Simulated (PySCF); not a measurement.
# NH3: NMR shifts at several levels of theory

Aim: compute the NMR shifts of NH3 (`N`) at several levels, and see how far they spread and what each costs.

Programs: PySCF 2.14.0, with density-fitted response routines of our own. Each step states its level of theory. These are calculated values for one molecule in the gas phase, unless marked as measured. Atoms count from 0, in the outputs and in this text.

## Step 1: The molecule as given

4 atoms, charge 0, multiplicity 1; geometry from: GFN2-xTB.

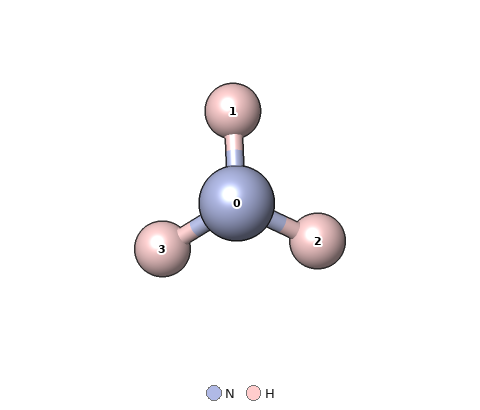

The starting geometry (nitrogen light blue, hydrogen pink), atoms numbered.

## Step 2: NMR shieldings: mPW1PW91/def2-SVP

Job settings and geometry (Å):

```
{"job": {"kind": "nmr", "xc": "mPW1PW91", "basis": "def2-SVP", "pop": false}, "charge": 0, "multiplicity": 1}
N      0.005567     0.002694     0.269341
H      0.924501    -0.196064    -0.106804
H     -0.630350    -0.700539    -0.086466
H     -0.289484     0.898682    -0.098925
```

Method: GIAO mPW1PW91/def2-SVP NMR shielding, non-relativistic, gas phase.

The run is started by

```console
$ OMP_NUM_THREADS=1 python probes_run.py task.json out
```

One launch serves the whole session: the jobs run in the order shown.

Log:

```text
coarse grid: 2928 points
cycle   1  E = -56.4616049980  dE = -8.326e-02  |g| = 3.727e-01  |ddm| = 1.609e+00
cycle   2  E = -56.4492432846  dE =  1.236e-02  |g| = 4.445e-01  |ddm| = 5.942e-01
cycle   3  E = -56.4921134082  dE = -4.287e-02  |g| = 1.728e-02  |ddm| = 3.358e-01
cycle   4  E = -56.4921745181  dE = -6.111e-05  |g| = 1.749e-03  |ddm| = 1.421e-02
cycle   5  E = -56.4921751242  dE = -6.061e-07  |g| = 2.030e-04  |ddm| = 1.604e-03
final grid: 27112 points
cycle   6  E = -56.4943006958  dE = -5.000e-06  |g| = 3.948e-03  |ddm| = 6.953e-03
cycle   7  E = -56.4942989658  dE =  1.730e-06  |g| = 4.914e-03  |ddm| = 6.404e-03
cycle   8  E = -56.4943040699  dE = -5.104e-06  |g| = 4.126e-05  |ddm| = 3.485e-03
cycle   9  E = -56.4943040704  dE = -5.594e-10  |g| = 1.052e-05  |ddm| = 5.346e-05
converged SCF energy = -56.4943040704

GIAO shielding tensors (ppm)
atom      isotropic    diamagn.    paramagn.     s11        s22        s33       span
  0 N      270.638     307.241     -36.603    237.772    287.060    287.080     49.308
  1 H       32.048      30.767       1.281     26.348     27.440     42.356     16.007
  2 H       32.045      30.767       1.278     26.347     27.437     42.351     16.004
  3 H       32.046      30.766       1.280     26.348     27.437     42.353     16.005
```

It took 0.3 s on 1 thread, shared host.

Shifts follow as δ = σ(reference) − σ, with reference shieldings (ppm) from runs at the same level and on the same kind of geometry: ¹H TMS 31.85, ¹⁵N NH3 270.6. The references are single molecules in the gas phase, so shifts against H2O, NH3, PH3, H3PO4 or CFCl3 are not on the usual liquid scales and can be off by tens of ppm. This molecule is itself the reference for ¹⁵N, where its shift is zero by definition. Atoms listed in one row are averaged.

| atoms | environment | σ (ppm) | δ (ppm) |
| --- | --- | --- | --- |
| H1, H2, H3 | hydrogen on a nitrogen | 32.05 | -0.19 |
| N0 | nitrogen bonded to 3 H | 270.6 | 0.0 |

## Step 3: Nuclear shieldings: WP04/def2-SVP

Job settings and geometry (Å):

```
{"job": {"kind": "nmr", "xc": "WP04", "basis": "def2-SVP", "pop": false}, "charge": 0, "multiplicity": 1}
N      0.005567     0.002694     0.269341
H      0.924501    -0.196064    -0.106804
H     -0.630350    -0.700539    -0.086466
H     -0.289484     0.898682    -0.098925
```

With the program's defaults for keys left out, this is: GIAO WP04/def2-SVP NMR shielding, non-relativistic, gas phase.

Log:

```text
coarse grid: 2928 points
cycle   1  E = -57.7925581238  dE = -4.753e-02  |g| = 5.750e-01  |ddm| = 1.676e+00
cycle   2  E = -57.7263473446  dE =  6.621e-02  |g| = 7.797e-01  |ddm| = 1.015e+00
cycle   3  E = -57.8641678896  dE = -1.378e-01  |g| = 2.048e-02  |ddm| = 6.298e-01
cycle   4  E = -57.8642633005  dE = -9.541e-05  |g| = 2.997e-03  |ddm| = 1.931e-02
cycle   5  E = -57.8642650809  dE = -1.780e-06  |g| = 4.249e-04  |ddm| = 2.791e-03
final grid: 27112 points
cycle   6  E = -57.8674792770  dE = -8.537e-06  |g| = 5.314e-03  |ddm| = 9.181e-03
cycle   7  E = -57.8674734064  dE =  5.871e-06  |g| = 7.496e-03  |ddm| = 9.214e-03
cycle   8  E = -57.8674854267  dE = -1.202e-05  |g| = 4.818e-05  |ddm| = 5.359e-03
cycle   9  E = -57.8674854271  dE = -4.668e-10  |g| = 1.343e-05  |ddm| = 4.004e-05
converged SCF energy = -57.8674854271

GIAO shielding tensors (ppm)
atom      isotropic    diamagn.    paramagn.     s11        s22        s33       span
  0 N      256.778     308.706     -51.928    226.367    271.973    271.993     45.626
  1 H       32.001      30.938       1.063     26.544     28.012     41.447     14.903
  2 H       31.998      30.939       1.059     26.543     28.008     41.443     14.900
  3 H       31.999      30.938       1.061     26.544     28.009     41.444     14.900
```

Run time: 0.3 s. Hardware: 1 thread, shared host.

Key values: δ N0 0.0, H1 0.03 ppm (means over like atoms).

## Step 4: NMR shieldings: B97-2/def2-SVP

Job settings and geometry (Å):

```
{"job": {"kind": "nmr", "xc": "B97-2", "basis": "def2-SVP", "pop": false}, "charge": 0, "multiplicity": 1}
N      0.005567     0.002694     0.269341
H      0.924501    -0.196064    -0.106804
H     -0.630350    -0.700539    -0.086466
H     -0.289484     0.898682    -0.098925
```

With the program's defaults for keys left out, this is: GIAO B97-2/def2-SVP NMR shielding, non-relativistic, gas phase.

Log:

```text
coarse grid: 2928 points
cycle   1  E = -56.4579594244  dE = -8.191e-02  |g| = 3.776e-01  |ddm| = 1.616e+00
cycle   2  E = -56.4425461005  dE =  1.541e-02  |g| = 4.630e-01  |ddm| = 6.171e-01
cycle   3  E = -56.4894070692  dE = -4.686e-02  |g| = 1.695e-02  |ddm| = 3.535e-01
cycle   4  E = -56.4894666058  dE = -5.954e-05  |g| = 1.854e-03  |ddm| = 1.470e-02
cycle   5  E = -56.4894672629  dE = -6.571e-07  |g| = 2.429e-04  |ddm| = 1.577e-03
final grid: 27112 points
cycle   6  E = -56.4897195101  dE = -7.245e-06  |g| = 8.605e-04  |ddm| = 6.300e-03
cycle   7  E = -56.4897194974  dE =  1.268e-08  |g| = 9.559e-04  |ddm| = 1.350e-03
cycle   8  E = -56.4897196902  dE = -1.928e-07  |g| = 7.694e-05  |ddm| = 7.326e-04
cycle   9  E = -56.4897196916  dE = -1.414e-09  |g| = 1.420e-05  |ddm| = 7.190e-05
cycle  10  E = -56.4897196917  dE = -5.114e-11  |g| = 1.100e-06  |ddm| = 1.805e-05
converged SCF energy = -56.4897196917

GIAO shielding tensors (ppm)
atom      isotropic    diamagn.    paramagn.     s11        s22        s33       span
  0 N      269.192     307.019     -37.827    236.716    285.421    285.441     48.725
  1 H       32.112      30.863       1.250     26.449     27.586     42.302     15.853
  2 H       32.109      30.863       1.246     26.448     27.583     42.297     15.850
  3 H       32.110      30.862       1.248     26.448     27.583     42.299     15.850
```

Wall time 0.3 s (1 thread, shared host).

This run: δ N0 0.0, H1 -0.19 ppm (means over like atoms).

## Step 5: Shielding tensors: BHandHLYP/def2-SVP

Job settings and geometry (Å):

```
{"job": {"kind": "nmr", "xc": "BHandHLYP", "basis": "def2-SVP", "pop": false}, "charge": 0, "multiplicity": 1}
N      0.005567     0.002694     0.269341
H      0.924501    -0.196064    -0.106804
H     -0.630350    -0.700539    -0.086466
H     -0.289484     0.898682    -0.098925
```

With the program's defaults for keys left out, this is: GIAO BHandHLYP/def2-SVP NMR shielding, non-relativistic, gas phase.

Log:

```text
coarse grid: 2928 points
cycle   1  E = -56.4472142574  dE = -1.067e-01  |g| = 3.096e-01  |ddm| = 1.595e+00
cycle   2  E = -56.4534107596  dE = -6.197e-03  |g| = 2.674e-01  |ddm| = 4.016e-01
cycle   3  E = -56.4684523868  dE = -1.504e-02  |g| = 1.795e-02  |ddm| = 1.972e-01
cycle   4  E = -56.4685243144  dE = -7.193e-05  |g| = 2.335e-03  |ddm| = 1.382e-02
cycle   5  E = -56.4685262215  dE = -1.907e-06  |g| = 2.654e-04  |ddm| = 3.193e-03
final grid: 27112 points
cycle   6  E = -56.4708775750  dE = -3.119e-06  |g| = 1.895e-03  |ddm| = 4.740e-03
cycle   7  E = -56.4708776924  dE = -1.173e-07  |g| = 1.782e-03  |ddm| = 2.640e-03
cycle   8  E = -56.4708783594  dE = -6.670e-07  |g| = 4.699e-05  |ddm| = 1.253e-03
cycle   9  E = -56.4708783606  dE = -1.210e-09  |g| = 6.071e-06  |ddm| = 8.889e-05
cycle  10  E = -56.4708783606  dE = -3.155e-11  |g| = 1.671e-06  |ddm| = 1.996e-05
converged SCF energy = -56.4708783606

GIAO shielding tensors (ppm)
atom      isotropic    diamagn.    paramagn.     s11        s22        s33       span
  0 N      272.169     306.787     -34.618    239.554    288.466    288.488     48.934
  1 H       31.979      30.738       1.240     26.188     27.246     42.501     16.314
  2 H       31.975      30.738       1.237     26.186     27.243     42.497     16.310
  3 H       31.976      30.737       1.239     26.187     27.244     42.498     16.311
```

It took 0.3 s on 1 thread, shared host.

In short: δ N0 0.0, H1 0.02 ppm (means over like atoms).

## Step 6: NMR shieldings: CAM-B3LYP/def2-SVP

Job settings and geometry (Å):

```
{"job": {"kind": "nmr", "xc": "CAM-B3LYP", "basis": "def2-SVP", "pop": false}, "charge": 0, "multiplicity": 1}
N      0.005567     0.002694     0.269341
H      0.924501    -0.196064    -0.106804
H     -0.630350    -0.700539    -0.086466
H     -0.289484     0.898682    -0.098925
```

Level: GIAO CAM-B3LYP/def2-SVP NMR shielding, non-relativistic, gas phase.

Log:

```text
coarse grid: 2928 points
cycle   1  E = -56.4478983739  dE = -9.992e-02  |g| = 3.437e-01  |ddm| = 1.608e+00
cycle   2  E = -56.4509333981  dE = -3.035e-03  |g| = 3.329e-01  |ddm| = 4.626e-01
cycle   3  E = -56.4739005050  dE = -2.297e-02  |g| = 1.820e-02  |ddm| = 2.342e-01
cycle   4  E = -56.4739691831  dE = -6.868e-05  |g| = 2.560e-03  |ddm| = 1.454e-02
cycle   5  E = -56.4739709283  dE = -1.745e-06  |g| = 2.707e-04  |ddm| = 2.551e-03
final grid: 27112 points
cycle   6  E = -56.4781167364  dE = -5.168e-06  |g| = 2.555e-03  |ddm| = 5.588e-03
cycle   7  E = -56.4781166832  dE =  5.320e-08  |g| = 2.634e-03  |ddm| = 3.535e-03
cycle   8  E = -56.4781181137  dE = -1.431e-06  |g| = 4.216e-05  |ddm| = 1.809e-03
cycle   9  E = -56.4781181145  dE = -7.671e-10  |g| = 5.877e-06  |ddm| = 6.904e-05
converged SCF energy = -56.4781181145

GIAO shielding tensors (ppm)
atom      isotropic    diamagn.    paramagn.     s11        s22        s33       span
  0 N      273.498     306.223     -32.724    239.609    290.432    290.454     50.845
  1 H       31.970      30.618       1.352     26.221     27.293     42.396     16.174
  2 H       31.967      30.618       1.349     26.220     27.290     42.391     16.171
  3 H       31.968      30.617       1.350     26.221     27.290     42.393     16.172
```

It took 0.3 s on 1 thread, shared host.

This run: δ N0 0.0, H1 -0.13 ppm (means over like atoms).

## Step 7: Nuclear shieldings: wB97X-D/def2-SVP

Job settings and geometry (Å):

```
{"job": {"kind": "nmr", "xc": "wB97X-D", "basis": "def2-SVP", "pop": false}, "charge": 0, "multiplicity": 1}
N      0.005567     0.002694     0.269341
H      0.924501    -0.196064    -0.106804
H     -0.630350    -0.700539    -0.086466
H     -0.289484     0.898682    -0.098925
```

Method: GIAO wB97X-D/def2-SVP NMR shielding, non-relativistic, gas phase.

Log:

```text
coarse grid: 2928 points
cycle   1  E = -56.4631697409  dE = -1.163e-01  |g| = 3.293e-01  |ddm| = 1.605e+00
cycle   2  E = -56.4716871179  dE = -8.517e-03  |g| = 2.788e-01  |ddm| = 4.077e-01
cycle   3  E = -56.4876341138  dE = -1.595e-02  |g| = 1.762e-02  |ddm| = 1.914e-01
cycle   4  E = -56.4877022443  dE = -6.813e-05  |g| = 2.934e-03  |ddm| = 1.324e-02
cycle   5  E = -56.4877052037  dE = -2.959e-06  |g| = 1.924e-04  |ddm| = 3.505e-03
final grid: 27112 points
cycle   6  E = -56.4915403503  dE = -1.468e-05  |g| = 3.553e-03  |ddm| = 9.033e-03
cycle   7  E = -56.4915410373  dE = -6.871e-07  |g| = 3.325e-03  |ddm| = 4.848e-03
cycle   8  E = -56.4915432820  dE = -2.245e-06  |g| = 1.205e-04  |ddm| = 2.156e-03
cycle   9  E = -56.4915432952  dE = -1.324e-08  |g| = 2.694e-05  |ddm| = 3.572e-04
cycle  10  E = -56.4915432963  dE = -1.094e-09  |g| = 7.367e-06  |ddm| = 1.534e-04
cycle  11  E = -56.4915432964  dE = -5.375e-11  |g| = 9.687e-07  |ddm| = 3.841e-05
converged SCF energy = -56.4915432964

GIAO shielding tensors (ppm)
atom      isotropic    diamagn.    paramagn.     s11        s22        s33       span
  0 N      270.262     307.834     -37.572    237.907    286.432    286.447     48.540
  1 H       32.050      30.808       1.242     26.351     27.484     42.314     15.964
  2 H       32.047      30.809       1.238     26.350     27.481     42.311     15.961
  3 H       32.048      30.807       1.240     26.350     27.482     42.312     15.961
```

Wall time 0.3 s (1 thread, shared host).

Key values: δ N0 0.0, H1 -0.12 ppm (means over like atoms).

[end of part 1 of 2]
